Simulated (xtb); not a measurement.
# singlet C3H6FSi+: GFN-FF (ALPB benzene, reference state bar1M)

Wanted: an optimisation with harmonic vibrations of singlet C3H6FSi+. 

The calculation is run with xtb 6.7.1.

1 further run of the same task is left out (set aside as unsound or not needed).

**1. The system as given**

C3H6FSi+ has 11 atoms, charge +1, and is taken as a singlet. As SMILES of the parent species, `C=[C]C[SiH2]F`. The coordinates come from a GFN2-xTB relaxation. This is one conformer, not always the lowest. That shape belongs to the parent species and isn't relaxed for this state. The run starts from this shape.

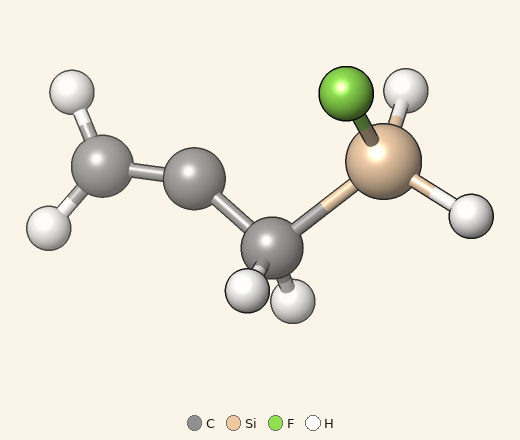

Viewed from a chosen angle; carbon grey, silicon light orange, fluorine green, hydrogen white.

**2. An optimisation with harmonic vibrations at GFN-FF (ALPB benzene, reference state bar1M)**

detailed.inp

```
$chrg 1
$spin 0
$opt
   hessian=swart
   exact rf
   maxcycle=100
$end
```

struc.sdf

```

     RDKit          3D

 11 10  0  0  0  0  0  0  0  0999 V2000
   -0.0739    1.4381    1.6848 C   0  0  0  0  0  0  0  0  0  0  0  0
   -0.0188    0.6327    0.6754 C   0  0  0  0  0  2  0  0  0  0  0  0
   -0.7297   -0.0855   -0.3584 C   0  0  0  0  0  0  0  0  0  0  0  0
    0.6367   -1.0991   -1.2421 Si  0  0  0  0  0  4  0  0  0  0  0  0
    1.1940   -2.1442   -0.1513 F   0  0  0  0  0  0  0  0  0  0  0  0
    0.8074    1.7380    2.2346 H   0  0  0  0  0  0  0  0  0  0  0  0
   -1.0020    1.8765    2.0606 H   0  0  0  0  0  0  0  0  0  0  0  0
   -1.2246    0.5981   -1.0500 H   0  0  0  0  0  0  0  0  0  0  0  0
   -1.4819   -0.7527    0.0691 H   0  0  0  0  0  0  0  0  0  0  0  0
    1.7652   -0.2610   -1.6046 H   0  0  0  0  0  0  0  0  0  0  0  0
    0.1276   -1.9409   -2.3182 H   0  0  0  0  0  0  0  0  0  0  0  0
  2  1  1  0
  3  2  1  0
  4  3  1  0
  5  4  1  0
  6  1  1  0
  7  1  1  0
  8  3  1  0
  9  3  1  0
 10  4  1  0
 11  4  1  0
M  CHG  1   1   1
M  RAD  1   2   3
M  END
$$$$
```

Command:

```console
$ xtb struc.sdf --alpb benzene bar1M --ohess --gff --input detailed.inp | tee xtb.out
```

Log:

```text
* xtb version 6.7.1
[...]
[WARNING] Please study the warnings concerning your input carefully
-1- prog_main: Charge in sdf/mol input was overwritten
########################################################################
[...]
      * Solvation model:               ALPB
        Solvent                        benzene
[...]
        Solvent mass                       7.8110E+01 g/mol
[...]
   *** GEOMETRY OPTIMIZATION CONVERGED AFTER 18 ITERATIONS ***
[...]
         ::                     SUMMARY                     ::
         :::::::::::::::::::::::::::::::::::::::::::::::::::::
         :: total energy              -0.111302691636 Eh    ::
         :: total w/o Gsolv           -0.048060219191 Eh    ::
         :: total w/o Gsasa/hb        -0.110133192613 Eh    ::
         :: gradient norm              0.000665687107 Eh/a0 ::
         ::.................................................::
         :: bond energy               -1.460817488368 Eh    ::
         :: angle energy               0.015354062835 Eh    ::
         :: torsion energy             0.000028580134 Eh    ::
         :: repulsion energy           0.069732669717 Eh    ::
         :: electrostat energy         1.332066887780 Eh    ::
         :: dispersion energy         -0.004254276845 Eh    ::
         :: HB energy                 -0.000000009694 Eh    ::
         :: XB energy                  0.000000000000 Eh    ::
         :: bonded atm energy         -0.000170644750 Eh    ::
         :: external energy            0.000000000000 Eh    ::
[...]
molecular dipole:
                 x           y           z       tot (Debye)
 q only:       -0.409       0.719      -0.660       2.689
           -------------------------------------------------
          |                Geometry Summary                 |
[...]
 projected vibrational frequencies (cm⁻¹)
eigval :       -0.00    -0.00    -0.00     0.00     0.00     0.00
eigval :       28.11    54.51    86.93   172.12   243.58   336.57
eigval :      356.17   465.70   482.82   591.41   619.73   644.86
eigval :      684.16   800.80   870.90   991.65  1111.94  1116.40
eigval :     1282.70  1384.38  1511.54  2121.00  2140.03  2949.67
eigval :     2994.34  3058.98  3156.70
 reduced masses (amu)
   1: 13.59   2: 14.20   3: 14.07   4: 20.34   5: 17.80   6: 16.27   7: 12.43   8:  4.64
[...]
         ::                  THERMODYNAMIC                  ::
         :::::::::::::::::::::::::::::::::::::::::::::::::::::
         :: total free energy          -0.072823953289 Eh   ::
         ::.................................................::
         :: total energy               -0.111302691753 Eh   ::
         :: zero point energy           0.071000073855 Eh   ::
         :: G(RRHO) w/o ZPVE           -0.032521335391 Eh   ::
         :: G(RRHO) contrib.            0.038478738464 Eh   ::
         :::::::::::::::::::::::::::::::::::::::::::::::::::::
[...]
          | TOTAL ENERGY               -0.111302691753 Eh   |
          | TOTAL ENTHALPY             -0.031056382870 Eh   |
          | TOTAL FREE ENERGY          -0.072823953289 Eh   |
          | GRADIENT NORM               0.000665683854 Eh/α |
[...]
[WARNING] Runtime exception occurred
-1- gfnff_setup: Could not read topology file.
########################################################################
[...]
```

Standard error:

```text
normal termination of xtb
```

It also wrote vibspectrum:

```text
$vibrational spectrum
#  mode     symmetry     wave number   IR intensity    selection rules
#                         cm**(-1)      (km*mol⁻¹)        IR
     1                      -0.00         0.00000          -
     2                      -0.00         0.00000          -
     3                      -0.00         0.00000          -
     4                       0.00         0.00000          -
     5                       0.00         0.00000          -
     6                       0.00         0.00000          -
     7        a             28.11         7.00171         YES
     8        a             54.51         8.51135         YES
     9        a             86.93        14.61585         YES
    10        a            172.12         1.45200         YES
    11        a            243.58        11.02669         YES
    12        a            336.57         1.92192         YES
    13        a            356.17        71.30289         YES
    14        a            465.70         0.14658         YES
    15        a            482.82         9.84178         YES
    16        a            591.41         7.73159         YES
    17        a            619.73         0.52719         YES
    18        a            644.86         0.53350         YES
    19        a            684.16        13.06010         YES
    20        a            800.80         1.69238         YES
    21        a            870.90        12.10692         YES
    22        a            991.65         2.78425         YES
    23        a           1111.94         4.77143         YES
    24        a           1116.40        18.21548         YES
    25        a           1282.70        18.17999         YES
    26        a           1384.38         2.33265         YES
    27        a           1511.54         0.09456         YES
    28        a           2121.00       119.40323         YES
    29        a           2140.03       210.46461         YES
    30        a           2949.67        69.96933         YES
    31        a           2994.34        45.17563         YES
    32        a           3058.98       233.05487         YES
    33        a           3156.70        62.76219         YES
$end
```

It took 0.025 s on 1 thread of AMD EPYC 9R45 (Zen 5), shared host.

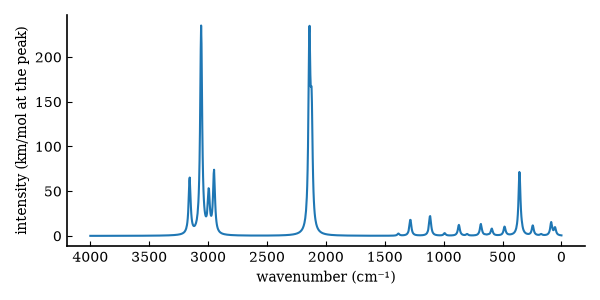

Harmonic infrared spectrum, unscaled, lines broadened by 10 cm⁻¹.

**3. Results**

At GFN-FF (ALPB benzene, reference state bar1M):

| quantity | value |
| --- | --- |
| steric energy (arbitrary zero) | -0.11130 Eh |
| dispersion energy | -11.17 kJ/mol |
| solvent term in the energy | -166.0 kJ/mol |
| lowest harmonic wavenumber | 28 cm⁻¹ |
| highest harmonic wavenumber | 3157 cm⁻¹ |
| zero-point energy | 186.4 kJ/mol |

At the final geometry: Bond lengths: C1–C2 1.352 Å, C2–C3 1.421 Å, C3–Si4 1.900 Å, Si4–F5 1.604 Å, C1–H6 1.080 Å, C1–H7 1.079 Å, C3–H8 1.098 Å, C3–H9 1.098 Å, Si4–H10 1.488 Å, Si4–H11 1.489 Å. Some angles: C1–C2–C3 160.3°, C2–C3–Si4 111.2°, C3–Si4–F5 108.6°, C2–C1–H6 120.4°, C2–C1–H7 120.5°, C2–C3–H8 110.1°, C2–C3–H9 109.8°, Si4–C3–H8 109.7°, Si4–C3–H9 108.0°, C3–Si4–H10 113.7°. All 27 modes are real, though the softest (28 cm⁻¹) is within numerical noise.
